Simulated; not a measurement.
## Electronic structure of CH$_{10}$BNOSi$_{2}$ (SMILES BO[Si](C)(N)[SiH3]) in real space

```xyz
16

B     2.2196   -0.4971   -1.2212
O     1.1523    0.2577   -0.9526
Si   -0.3283    0.1326   -0.1488
C    -0.6802   -1.6663    0.2012
N    -1.6059    0.7611   -1.1011
Si   -0.0976    1.4773    1.7572
H     3.1265   -0.0176   -1.8497
H     2.2761   -1.6428   -0.8422
H     0.1199   -2.1247    0.7880
H    -0.7690   -2.2323   -0.7323
H    -1.6177   -1.7725    0.7535
H    -1.6644    1.7450   -1.3057
H    -2.0158    0.2150   -1.8420
H     1.1337    1.1229    2.5068
H    -0.0121    2.9077    1.3679
H    -1.2599    1.3111    2.6653
```

Method: RKS BHLYP/def2-SVP.

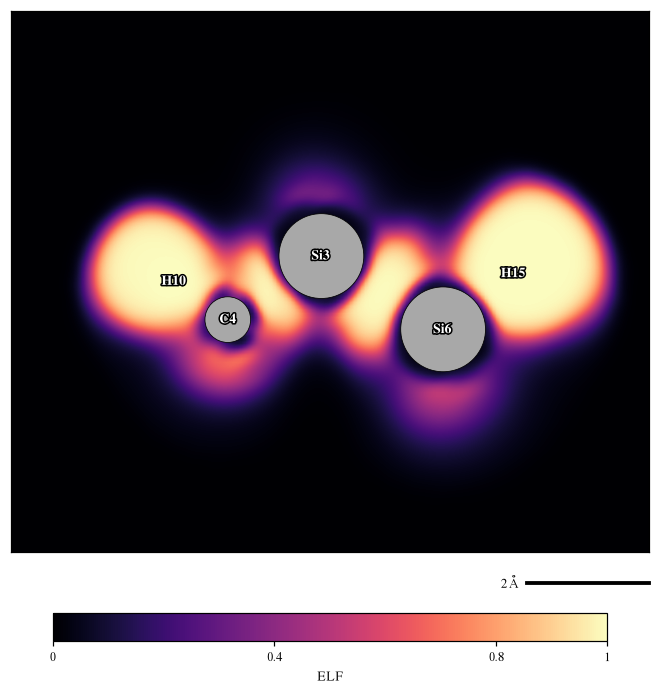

Figure 1. Electron localisation function on the plane of atoms C4, Si3 and Si6. Grey discs cover the atomic cores.

Describe what can be read from this map.

Answer. The plane passes through Si, C and H nuclei.
C–Si (1.87 Å): the ELF peaks at about 1 between the atoms (localised, covalent bonding).
Si–Si (2.34 Å): the ELF peaks at about 1 between the atoms (localised, covalent bonding).
C–H (1.10 Å): the ELF climbs to about 1 towards the hydrogen, as it does in any bond to H: an ordinary covalent bond to hydrogen.

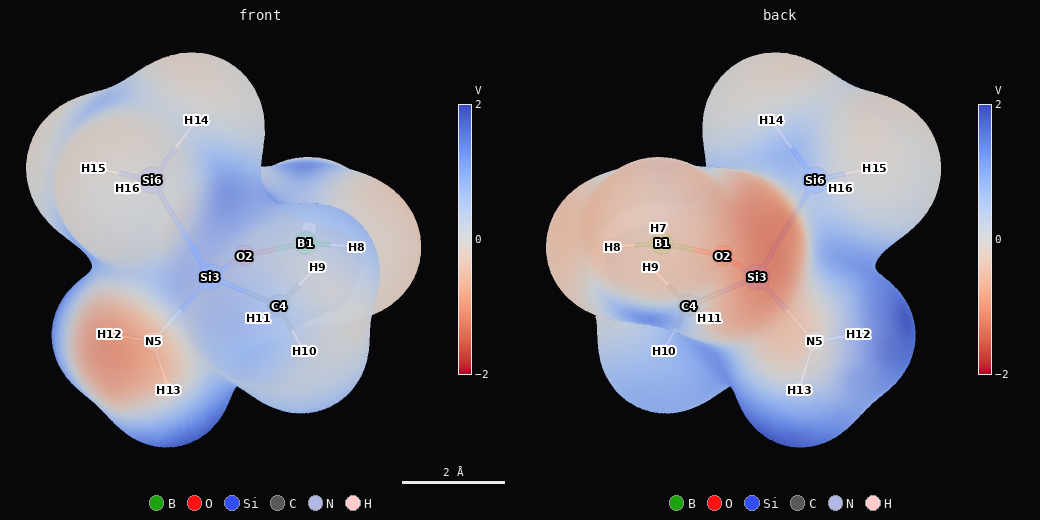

Figure 2. The electrostatic potential painted on the density surface at 0.002 e/bohr³, seen from the front and from behind; red is negative and blue positive.

Describe the electrostatic potential map.

Answer. The most negative region (about −1.2 V, or −28 kcal/mol for a unit charge) lies over O2, the most positive (about +1.8 V, or +42 kcal/mol for a unit charge) over H12 and H13. O2 is a likely acceptor of a hydrogen bond.

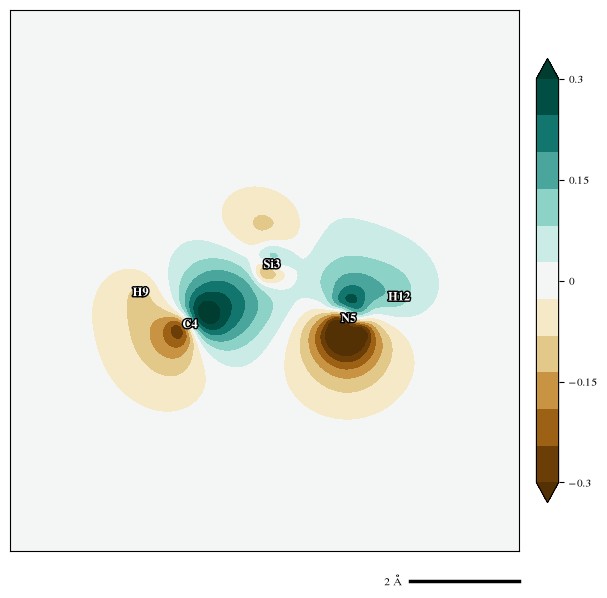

Figure 3. The HOMO−1 on the plane of atoms Si3, C4 and H9 (values in Å⁻³ᐟ²; the overall sign is arbitrary).

Describe this orbital and give its energy.

Answer. Its weight (Hirshfeld) is mainly on N5 (about 35 %), O2 (about 15 %), Si3 (about 10 %), B1 (about 10 %), C4 (about 5 %) and H7 (about 5 %). Its energy is −9.18 eV.

The BHLYP/def2-SVP relaxation behind this (16 atoms in its input) took 4.1 min of wall time on 2 threads of Arm Neoverse V1, with a peak memory of 0.41 GiB. Launch command: `dft run input.yaml --threads 2 --pin off --max-ram 3072MiB --backend cpu --events-out ev --progress --plain --runs-dir out`. The host was shared with other jobs. The program was a development build.
